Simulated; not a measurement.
# TiO2 (model cell, started as CdI2 type): a soft mode frozen in

Which phase does TiO2 (model cell, started as CdI2 type) fall into along its unstable mode, and how much energy does it gain?

Main program and level: unnamed code; DFT r2SCAN, scalar-relativistic, plane waves, PAW.

The structure was built from a prototype and need not be the compound's stable phase.

## 1. The starting structure

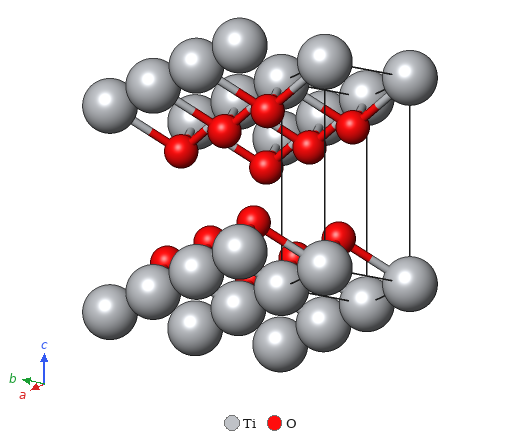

Start, viewed from a free direction; titanium light grey, oxygen red. 3×2×1 cells are drawn. Bonds to atoms that aren't drawn are left out. Some periodic images of atoms are drawn too.

## 2. The dispersion

The cell comes from relaxations at this level that are not shown. Stability and thermal properties need the whole zone. Linear response on a 3×3×2 q mesh gives force constants as far as a supercell of that size would, and the tensors from the zone-centre run are typed in so that the long-range dipole term is interpolated apart.

input.yaml reads:

```yaml
crystal:
  lattice:
    - [2.973820211, -2.9528e-06, 0.0]
    - [-1.4869075483, 2.5754053255, 0.0]
    - [0.0, 0.0, 4.7603657471]
  atoms:
    - { symbol: Ti, position: [0.0, 0.0, 0.0] }
    - { symbol: O, position: [0.3333333333, 0.6666666667, 0.2005696188] }
    - { symbol: O, position: [0.6666666667, 0.3333333333, 0.7994303812] }
kpoints:
  mp_grid: { grid: [9, 9, 4] }
hamiltonian:
  xc: r2scan
scf:
  occupations: { method: fixed }
output:
  eigenvalues: true
phonons:
  method: dfpt
  qmesh: [3, 3, 2]
  temperatures: { t_max: 1000, t_step: 50 }
  qpath:
    path:
      - [[0.0, 0.0, 0.0], [0.5, 0.0, 0.0], [0.33333333, 0.33333333, 0.0], [0.0, 0.0, 0.0], [0.0, 0.0, 0.5], [0.5, 0.0, 0.5], [0.33333333, 0.33333333, 0.5], [0.0, 0.0, 0.5]]
      - [[0.5, 0.0, 0.5], [0.5, 0.0, 0.0]]
      - [[0.33333333, 0.33333333, 0.5], [0.33333333, 0.33333333, 0.0]]
    npoints: 10
  non_analytic_term:
    high_frequency_dielectric_tensor: [[6.3035, 0.0, 0.0], [0.0, 6.3035, 0.0], [0.0, 0.0, 2.6123]]
    born_effective_charges:
      - { species: Ti, tensor: [[6.9407, 0.0, 0.0], [0.0, 6.9407, 0.0], [0.0, 0.0, 1.9321]] }
      - { species: O, tensor: [[-3.4703, 0.0, 0.0], [0.0, -3.4703, 0.0], [0.0, 0.0, -0.9661]] }
      - { species: O, tensor: [[-3.4703, 0.0, 0.0], [0.0, -3.4703, 0.0], [0.0, 0.0, -0.9661]] }
    source: "zone-centre run at this cell"
```

The run is started by

```bash
$ dft run input.yaml --threads 4 --pin off --max-ram 7168MiB --backend cpu --events-out ev --progress --plain --runs-dir out
```

Numbers of over 12 decimals in the logs are rounded to 6 here.

Output:

```text
Warning: phonons: the dynamical matrix that this run interpolates holds no multipole term above the dipole-dipole one, and a site of this crystal is no centre of inversion, so its interpolated transverse optical and acoustic branches and sound speeds can stay off near Gamma, and the density of states and the thermodynamics with them. What a run solves at a wave vector of phonons.qpoints, Gamma apart, where the deck admits one, is free of this, and under fd what a larger phonons.supercell samples
Engine: dft, aarch64-unknown-linux-gnu
Pseudopotentials: kind: paw
Pseudopotential: Ti, paw, valence charge 12, recommended cutoff 500 eV (meta_gga), Ti.paw
Pseudopotential: O, paw, valence charge 6, recommended cutoff 500 eV (meta_gga), O.paw
Functional definition: r2SCAN
  parameter k0 = 0.174
  parameter k1 = 0.065
  parameter a1 = 4.9479
  exchange = r2scan_x(k0 = k0, k1 = k1, a1 = a1)
  correlation = r2scan_c
Crystal: 3 atoms, lattice volume = 36.459 Å³
Basis set: ecut = 500 eV, 941 PW (Γ), exchange–correlation on 144×144×216 points (216 copies of the dense FFT grid, shifted against one another)
Bands: 16, of which v1, the nominal top of the filled ones, is band 12 counted from 1 (11 counted from 0)
Symmetry: 12 space group operations
k-points: 95 of 324 (irreducible under 2 space group operations, time reversal used)
Non-local potential: Ti, projectors of the file, l = 0: 3, l = 1: 2, l = 2: 3, l = 3: 1
Non-local potential: O, projectors of the file, l = 0: 2, l = 1: 2, l = 2: 1
PAW form: soft (Blöchl's): semilocal exchange-correlation on the pseudo side does not see the compensation charge
PAW frozen core: Ti, regenerated for the run's functional (the file was generated under x = pbe(κ = 0.804, μ = 0.219515), c = pbe(β = 0.066725))
PAW frozen core: O, regenerated for the run's functional (the file was generated under x = pbe(κ = 0.804, μ = 0.219515), c = pbe(β = 0.066725))
PAW one-centre angular grid: Ti, 590 points (default); XC on 160 Gauss nodes
PAW one-centre angular grid: O, 302 points (default); XC on 160 Gauss nodes
Initial density: superposition of atomic densities (neutral atoms: chi_scale 0, normalization atom), corrected by the library's trained network
Initial wavefunctions: pseudopotential atomic-orbital guess
Functional: x = r2scan, c = r2scan; τ floored in thin density (d = 2e-4 eV/Å³)
SCF iter   1: F=—  HF=-3645.799802 eV  |F-HF|=—  |Δ(HF+E_count)|=         —  Δρ=2.66e-2  dr2=3.25e-1  dr2_τ=1.98e-1  ethr=1.77e-3  ⟨swp⟩=3.9  Hψ=6828  notcnv=0  defer=133
preconditioner: auto → none  [insulator: Δε(μ)=3.545 eV  Ē_g=11.233 eV  n_scr=8 (ndim 8)  ℏωp=24.6 eV  f_vac=0.174  ε∞_Penn≈5.8]
SCF iter   2: F=—  HF=-3645.926138 eV  |F-HF|=—  |Δ(HF+E_count)|=   1.26e-1  Δρ=4.04e-2  dr2=6.23e-1  dr2_τ=6.37e-2  ethr=1.36e-3  ⟨swp⟩=2.6  Hψ=3676  notcnv=0  defer=93
SCF iter   3: F=—  HF=-3645.821314 eV  |F-HF|=—  |Δ(HF+E_count)|=   1.05e-1  Δρ=9.93e-3  dr2=2.51e-2  dr2_τ=1.14e-3  ethr=1.36e-3  ⟨swp⟩=2.0  Hψ=2272  notcnv=0  defer=106
SCF iter   4: F=—  HF=-3645.818729 eV  |F-HF|=—  |Δ(HF+E_count)|=   2.58e-3  Δρ=4.22e-3  dr2=7.54e-3  dr2_τ=4.27e-4  ethr=1.05e-4  ⟨swp⟩=2.0  Hψ=1716  notcnv=0  defer=187
SCF iter   5: F=—  HF=-3645.817236 eV  |F-HF|=—  |Δ(HF+E_count)|=   1.49e-3  Δρ=2.42e-4  dr2=1.57e-5  dr2_τ=1.21e-6  ethr=3.14e-5  ⟨swp⟩=2.0  Hψ=2239  notcnv=0  defer=187
SCF iter   6: F=—  HF=-3645.817243 eV  |F-HF|=—  |Δ(HF+E_count)|=   6.62e-6  Δρ=1.13e-4  dr2=2.65e-6  dr2_τ=4.72e-7  ethr=6.56e-8  ⟨swp⟩=2.4  Hψ=2663  notcnv=0  defer=141
SCF iter   7: F=—  HF=-3645.817244 eV  |F-HF|=—  |Δ(HF+E_count)|=   7.75e-7  Δρ=1.90e-5  dr2=9.52e-8  dr2_τ=1.66e-8  ethr=1.11e-8  ⟨swp⟩=2.8  Hψ=2662  notcnv=0  defer=16
SCF iter   8: F=—  HF=-3645.817244 eV  |F-HF|=—  |Δ(HF+E_count)|=   2.61e-8  Δρ=1.36e-5  dr2=9.83e-8  dr2_τ=2.07e-9  ethr=3.97e-10  ⟨swp⟩=2.1  Hψ=2406  notcnv=0  defer=16
SCF iter   9: F=—  HF=-3645.817244 eV  |F-HF|=—  |Δ(HF+E_count)|=   1.30e-8  Δρ=1.80e-6  dr2=7.05e-10  dr2_τ=1.58e-10  ethr=3.97e-10  ⟨swp⟩=2.2  Hψ=1847  notcnv=0  defer=16
SCF iter  10: F=—  HF=-3645.817244 eV  |F-HF|=—  |Δ(HF+E_count)|=  2.46e-11  Δρ=5.56e-7  dr2=4.93e-11  dr2_τ=1.29e-11  ethr=2.94e-12  ⟨swp⟩=2.5  Hψ=2772  notcnv=0  defer=16
SCF iter  11: F=-3645.817244 eV  HF=-3645.817244 eV  |F-HF|=1.82e-12  |Δ(HF+E_count)|=  2.27e-12  Δρ=3.94e-8  dr2=3.58e-13  dr2_τ=3.63e-14  ethr=1.00e-12  ⟨swp⟩=8.3  Hψ=8144  notcnv=0
SCF 1 converged in 11 iterations: F = -3645.817244 eV  dr2 = 3.58e-13
  greatest PAW one-centre occupation: 1.000 electrons in one spin orbital (limit 2), on the Ti atom at site 0 (counted from 0), in its partial waves of l = 1
DFPT response loops at Γ: preconditioner auto → none (the input reference at scf.mixing.eps_inf says where Resta's filter doesn't serve); β = 0.50; Broyden in place of MSR1
NSCF: frozen V_eff on 43 k-points
NSCF: frozen V_eff on 326 k-points
DFPT response loops at q = (0, 0, -0.5) (fractional): mixed as the last ones told, above
NSCF: frozen V_eff on 648 k-points
DFPT response loops at q = (0, 0.333333, 0) (fractional): mixed as the last ones told, above
NSCF: frozen V_eff on 648 k-points
DFPT response loops at q = (0, 0.333333, -0.5) (fractional): mixed as the last ones told, above
NSCF: frozen V_eff on 648 k-points
DFPT response loops at q = (0.333333, 0.333333, 0) (fractional): mixed as the last ones told, above
NSCF: frozen V_eff on 648 k-points
DFPT response loops at q = (0.333333, 0.333333, -0.5) (fractional): mixed as the last ones told, above
SCF converged after 11 iterations
Free energy (F): -3645.817244 eV
Harris-Foulkes:  -3645.817244 eV  (|F-HF|=1.82e-12)
Internal energy: -3645.817244 eV  (E = F + TS)
E sigma→0 (E₀):  -3645.817244 eV
Fermi energy:    5.812275 eV
--- Per-component energies (eV) ---
  E_band       = -280.070542
  E_kinetic    = 625.575997
  E_local      = -2141.277441  (includes V_loc(G=0)·N_el)
  E_nonlocal   = 96.194659
  E_hartree    = 856.126839
  E_xc         = -241.359881
  E_vxc        = -346.906253  (∫ρ·V_xc dr)
  E_paw        = -1373.663978  (= ΣΔE_a)
  E_vpaw       = -249.058326  (= ΣTr[D̂ρ^β])
  E_aug_tail   = 0.002170  (compensation charges beyond the density's cutoff)
  E_vtau       = 23.144961  (kinetic-family band-sum trace: ∫τ·v_τ [+ j·A + Jᵃ·Aᵃ] dr)
  E_ewald      = -1467.098270
  E_core_change = -0.317339  (= ΣΔE_core)
  E_smearing   = -0.000000  (= −TS)
  E_closure    = 0.000000  (closes the sum)
  Σ components = -3645.817244   (vs F -3645.817244, Δ=0.00e0)
--- Band table (eV; the first three rows and the last of 95) ---
  k-point 0: bands = [... 8 lower, 1.8241, 5.4626, 5.4626, 5.5513, 8.7963, 8.7963, 10.5571, 13.1001]
  k-point 1: bands = [... 8 lower, 1.8334, 5.0369, 5.4435, 5.4435, 8.7903, 8.7903, 10.5914, 13.1260]
  k-point 2: bands = [... 8 lower, 2.2531, 4.4351, 5.4245, 5.4245, 8.7842, 8.7842, 10.6163, 13.1519]
  k-point 94: bands = [... 8 lower, 3.0418, 3.7435, 4.0946, 5.3556, 9.4713, 9.8827, 9.9127, 12.3244]
--- Phonons (Γ-DFPT): 4 representative perturbations + reference, on 95 of 324 k-points (Σ response iterations 27) ---
  k mesh reduced under 2 symmetry operations, with k and −k counted as one. Each operation leaves every solved perturbation unchanged. A smaller set is not considered because the functional reads the kinetic-energy density
  ASR residual: 1.338e-3 → 0.000e0 eV/Å²; symmetrization residual: 3.722e-4 eV/Å²
  ASR residual per site (eV/Å²): 1.34e-3 2.17e-4 2.17e-4
  Γ frequencies (cm⁻¹): 0.00 0.00 0.00 159.91 159.91 505.79 505.79 566.82 605.21
--- Phonons (arbitrary-q DFPT): 6 irreducible q on the 3×3×2 mesh ---
  q = [0.0000, 0.0000, 0.0000] (star 1, of the zone-centre solve; hermiticity 1.64e-5, symmetrization 1.64e-5): -0.00 -0.00 -0.00 159.91 159.91 505.79 505.79 566.82 605.21
  q = [0.0000, 0.0000, -0.5000] (star 1, 4 solved perturbations in 412 linear systems a pass and spin channel, the states on 163 of 324 k-point pairs; hermiticity 5.23e-7, symmetrization 5.58e-8): 19.69 19.69 50.63 164.75 164.75 504.81 504.81 602.56 651.00
  q = [0.0000, 0.3333, 0.0000] (star 6, 6 solved perturbations in 1656 linear systems a pass and spin channel, the states on 324 of 324 k-point pairs; hermiticity 4.42e-7, symmetrization 2.31e-7): 67.56 95.14 278.14 327.65 439.17 456.99 532.32 586.85 706.21
  q = [0.0000, 0.3333, -0.5000] (star 6, 6 solved perturbations in 1656 linear systems a pass and spin channel, the states on 324 of 324 k-point pairs; hermiticity 4.77e-7, symmetrization 1.21e-7): 91.81 95.05 278.40 328.84 442.41 456.68 540.16 576.99 686.05
  q = [0.3333, 0.3333, 0.0000] (star 2, 4 solved perturbations in 782 linear systems a pass and spin channel, the states on 324 of 324 k-point pairs; hermiticity 2.34e-7, symmetrization 6.48e-8): -123.48 312.62 312.62 331.18 464.01 464.01 544.78 544.78 647.50
  q = [0.3333, 0.3333, -0.5000] (star 2, 4 solved perturbations in 782 linear systems a pass and spin channel, the states on 324 of 324 k-point pairs; hermiticity 2.08e-7, symmetrization 7.14e-8): -111.51 310.33 310.33 340.63 453.48 453.48 551.26 551.26 644.96
  sum rule: each row above includes the acoustic sum rule's correction from the zone centre's row sums; it moved no ω² by more than (2.76 cm⁻¹)²
  mesh force constants: q→R imaginary residual 0.00e0; ASR residual 1.338e-3 → 0.000e0 eV/Å²; symmetrization residual 1.599e-14 eV/Å²
  interpolated dispersion: 94 rows × 9 modes
  density of states and harmonic sums: on the 24×24×14 q-mesh, interpolated from the force constants of a 3×3×2 supercell (with the dipole–dipole term of supplied tensors)
  largest difference from the sums on the solved wave vectors: F 5.66e-2 eV, S 7.15e-5 and C_V 2.46e-5 eV/K
  zero-point energy: 0.214975 eV/cell   skipped modes (ω ≤ 0): 411, of them read as no rigid motion or as one in doubt: 408 (5.667e-1 modes/cell left out, lowest -123.48 cm⁻¹)   left out of the sums: 6.30e-2 of the cell's modes: C_V's classical limit lies that fraction below 3 k_B per atom; for a crystal, a wire or a layer, F and S can be off by more, and a phonons.interpolated_qmesh denser along its periods is the remedy for the sampling
```

Run time: 5.2 min. Hardware: 4 threads of Arm Neoverse V2, shared host; peak memory 1.9 GiB; 21 min of CPU time.

A gap read on the k-mesh alone can miss the band edges.

This step gave:

```yaml
gap_on_the_k_mesh: 2.972 eV
volume_per_atom: 12.15 Å³
sum_rule_residual_before_enforcement: 0.001338 eV/Å²
lowest_frequency_on_the_path: -123.5 cm⁻¹
point_group: -3m
highest_frequency_on_the_path_or_at_a_solved_wavevector: 750.7 cm⁻¹
highest_optical_mode_at_the_zone_centre_no_lo_to_term: 605.2 cm⁻¹
lowest_optical_zone_centre_mode: 159.9 cm⁻¹
lowest_mode_on_the_q_mesh_acoustic_modes_at_gamma_apart: -123.5 cm⁻¹
```

Frequencies (cm⁻¹) solved at each irreducible wavevector; negative means imaginary. Frequencies by wavevector, by row:

| q in reciprocal lattice units | star | mode 1 | mode 2 | mode 3 | mode 4 | mode 5 | mode 6 | mode 7 | mode 8 | mode 9 |
| --- | --- | --- | --- | --- | --- | --- | --- | --- | --- | --- |
| 0 0 0 | 1 | 0 | 0 | 0 | 159.9 | 159.9 | 505.8 | 505.8 | 566.8 | 605.2 |
| 0 0 -0.5 | 1 | 19.7 | 19.7 | 50.6 | 164.8 | 164.8 | 504.8 | 504.8 | 602.6 | 651 |
| 0 0.3333 0 | 6 | 67.6 | 95.1 | 278.1 | 327.6 | 439.2 | 457 | 532.3 | 586.9 | 706.2 |
| 0 0.3333 -0.5 | 6 | 91.8 | 95 | 278.4 | 328.8 | 442.4 | 456.7 | 540.2 | 577 | 686 |
| 0.3333 0.3333 0 | 2 | -123.5 | 312.6 | 312.6 | 331.2 | 464 | 464 | 544.8 | 544.8 | 647.5 |
| 0.3333 0.3333 -0.5 | 2 | -111.5 | 310.3 | 310.3 | 340.6 | 453.5 | 453.5 | 551.3 | 551.3 | 645 |

Interpolated from a 3×3×2 q mesh, rough between the solved points, with the LO-TO term (at Γ the limit along the path; where Γ stands inside the path, tables give the limit on arrival). Phonon branches along the path, in cm⁻¹:

| point | branch 1 | branch 2 | branch 3 | branch 4 | branch 5 | branch 6 | branch 7 | branch 8 | branch 9 |
| --- | --- | --- | --- | --- | --- | --- | --- | --- | --- |
| Γ | 0 | 0 | 0 | 160 | 506 | 506 | 567 | 605 | 751 |
| M | -88 | 125 | 239 | 402 | 429 | 473 | 488 | 612 | 671 |
| K | -124 | 313 | 313 | 331 | 464 | 464 | 545 | 545 | 648 |
| Γ | 0 | 0 | 0 | 160 | 506 | 506 | 567 | 605 | 751 |
| A | 20 | 20 | 51 | 165 | 165 | 505 | 505 | 603 | 651 |
| L | -24 | 134 | 226 | 402 | 432 | 479 | 482 | 596 | 671 |
| H | -112 | 310 | 310 | 341 | 454 | 454 | 551 | 551 | 645 |
| A | 20 | 20 | 51 | 165 | 165 | 505 | 505 | 603 | 651 |
| jump to L | -24 | 134 | 226 | 402 | 432 | 479 | 482 | 596 | 671 |
| M | -88 | 125 | 239 | 402 | 429 | 473 | 488 | 612 | 671 |
| jump to H | -112 | 310 | 310 | 341 | 454 | 454 | 551 | 551 | 645 |
| K | -124 | 313 | 313 | 331 | 464 | 464 | 545 | 545 | 648 |

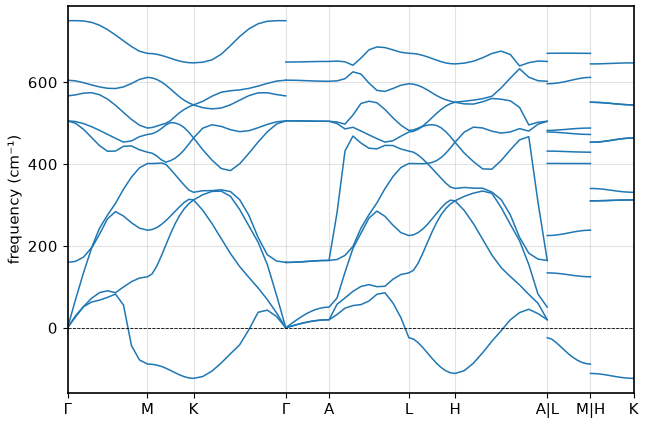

Phonon branches along the path.

Symmetry leaves 6 wavevectors to solve. The lowest mode among them, the acoustic zeros apart, lies at q = (0.333, 0.333, 0) and is imaginary, 123.5i cm⁻¹, so the energy falls along it.

## 3. The mode frozen in, largest atomic shift 0 Å

The mode followed lies at q = (0.333, 0.333, 0) with frequency 123.5i cm⁻¹, the softest among the wavevectors solved. At small amplitude the distorted cell has space group no. 147 by a symmetry search on the positions. The undistorted cell that holds it gives the zero of energy on the same k mesh.

System of this step: TiO2 (model cell, started as CdI2 type). The structure is trigonal, space group P-3m1 (No. 164). The conventional cell has a = 2.974 Å, b = 2.974 Å, c = 4.760 Å, α = 90.00°, β = 90.00°, γ = 120.00°. Ti has 6 O at 1.96 Å nearest. Nearest to O lie 3 Ti at 1.96 Å. Farther neighbours and most contacts between anions are not listed.

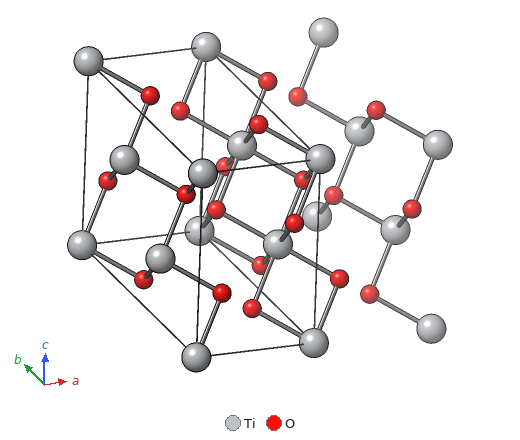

The cell of this step (titanium light grey, oxygen red). 2×1×1 cells are drawn. Some periodic images of atoms are drawn too.

input.yaml reads:

```yaml
crystal:
  lattice:
    - [0.0, 0.0, 4.7603657471]
    - [4.4607328738, 2.5753994198, 0.0]
    - [5.1145e-06, 5.1508076981, 0.0]
  atoms:
    - { symbol: Ti, position: [0.0, 0.6666666667, 0.6666666667] }
    - { symbol: Ti, position: [0.0, 0.0, 0.0] }
    - { symbol: Ti, position: [0.0, 0.3333333333, 0.3333333333] }
    - { symbol: O, position: [0.2005696188, 0.0, 0.3333333333] }
    - { symbol: O, position: [0.2005696188, 0.3333333333, 0.6666666667] }
    - { symbol: O, position: [0.2005696188, 0.6666666667, 1.0] }
    - { symbol: O, position: [0.7994303812, 0.3333333333, 1.0] }
    - { symbol: O, position: [0.7994303812, 0.6666666667, 0.3333333333] }
    - { symbol: O, position: [0.7994303812, 0.0, 0.6666666667] }
kpoints:
  mp_grid: { grid: [4, 6, 6] }
hamiltonian:
  xc: r2scan
scf:
  occupations: { method: gaussian, width: 0.02 }
output:
  forces: true
  stress: true
  eigenvalues: true
```

Output:

```text
[...]
Crystal: 9 atoms, lattice volume = 109.376 Å³
Basis set: ecut = 500 eV, 2801 PW (Γ), exchange–correlation on 144×160×160 points (64 copies of the dense FFT grid, shifted against one another)
Bands: 45, of which v1, the nominal top of the filled ones, is band 36 counted from 1 (35 counted from 0)
Symmetry: 36 space group operations
[...]
k-points: 24 of 144
[...]
k-point 0: bands = [... 32 lower, 4.6559, 5.4626, 5.4626, 5.5513, 8.7962, 8.7962, 8.9275, 8.9275, ... 4 higher]
  k-point 1: bands = [... 32 lower, 4.8703, 5.0037, 5.2289, 5.6608, 8.9525, 8.9961, 9.0159, 9.0734, ... 4 higher]
  k-point 2: bands = [... 32 lower, 4.6814, 4.7294, 5.3100, 5.8123, 9.0797, 9.3062, 9.3232, 9.4033, ... 4 higher]
  k-point 23: bands = [... 32 lower, 4.4272, 5.4576, 5.4576, 5.4576, 9.2110, 9.2110, 9.2110, 9.8459, ... 4 higher]
[key lines of the parts left out:]
SCF converged after 8 iterations
Free energy (F): -10937.451780 eV
Fermi energy:    7.298308 eV
P = ⅓ Tr σ = 0.0009 GPa (0.009 kbar)
```

Wall time 4.2 s (4 threads); peak memory 0.71 GiB.

This step gave:

```
pressure                         : 9.24e-4 GPa
energy from the undistorted cell : 0 meV/atom
```

At this level the gap is 2.97 eV on the k-mesh of the self-consistent run, which can miss the band edges.

## 4. The mode frozen in, largest atomic shift 0.22 Å

The atoms are moved along the unstable eigenvector, the largest shift by 0.22 Å, with the cell fixed.

input.yaml reads:

```yaml
crystal:
  lattice:
    - [0.0, 0.0, 4.7603657471]
    - [4.4607328738, 2.5753994198, 0.0]
    - [5.1145e-06, 5.1508076981, 0.0]
  atoms:
    - { symbol: Ti, position: [-0.0462149363, 0.6666669901, 0.6666663432] }
    - { symbol: Ti, position: [0.0462149339, -3.235e-07, 3.235e-07] }
    - { symbol: Ti, position: [2.4e-09, 0.3333333333, 0.3333333333] }
    - { symbol: O, position: [0.2005694805, 0.000664483, 0.3320044613] }
    - { symbol: O, position: [0.2005697571, 0.3320044613, 0.6673311496] }
    - { symbol: O, position: [0.2005696188, 0.667331152, 1.0006643408] }
    - { symbol: O, position: [0.7994302429, 0.3346622053, 0.9993355893] }
    - { symbol: O, position: [0.7994305195, 0.6660021837, 0.3346622053] }
    - { symbol: O, position: [0.7994303812, -0.0006644132, 0.6660022536] }
kpoints:
  mp_grid: { grid: [4, 6, 6] }
hamiltonian:
  xc: r2scan
scf:
  occupations: { method: gaussian, width: 0.02 }
output:
  forces: true
  stress: true
  eigenvalues: true
```

Output:

```text
[...]
k-point 0: bands = [... 32 lower, 4.5929, 5.3541, 5.3541, 5.4210, 8.9857, 8.9857, 9.0157, 9.3069, ... 4 higher]
  k-point 1: bands = [... 32 lower, 4.7564, 5.0299, 5.1684, 5.5222, 9.0711, 9.1600, 9.1741, 9.4108, ... 4 higher]
  k-point 2: bands = [... 32 lower, 4.6598, 4.7320, 5.2450, 5.6858, 9.1923, 9.4444, 9.4743, 9.6173, ... 4 higher]
  k-point 29: bands = [... 32 lower, 4.4654, 5.3534, 5.3534, 5.4361, 9.3716, 9.3716, 9.4108, 9.7983, ... 4 higher]
[key lines of the parts left out:]
SCF converged after 9 iterations
Free energy (F): -10937.496818 eV
Fermi energy:    7.324380 eV
P = ⅓ Tr σ = 1.4037 GPa (14.037 kbar)
```

Run time: 5.5 s. Hardware: 4 threads; peak memory 0.73 GiB.

This step gave:

```yaml
pressure: 1.404 GPa
gap_on_the_k_mesh: 3.277 eV
energy_from_the_undistorted_cell: -5.004 meV/atom
```

The energy, extrapolated to zero smearing, is -5.00 meV/atom against the undistorted cell.

The run ends at a pressure of 1.40 GPa, with forces up to 0.30 eV/Å.

[end of part 1 of 2]

[Logs are printed without paths, hosts, clocks, repeated set-up lines and the standing remarks that a program may print on its own settings, such as how far it seeks lower states.]

[Hosts, paths, dates, database ids (printed as entryN), source tags and the programs' standing remarks are cut or masked in the printed files.]
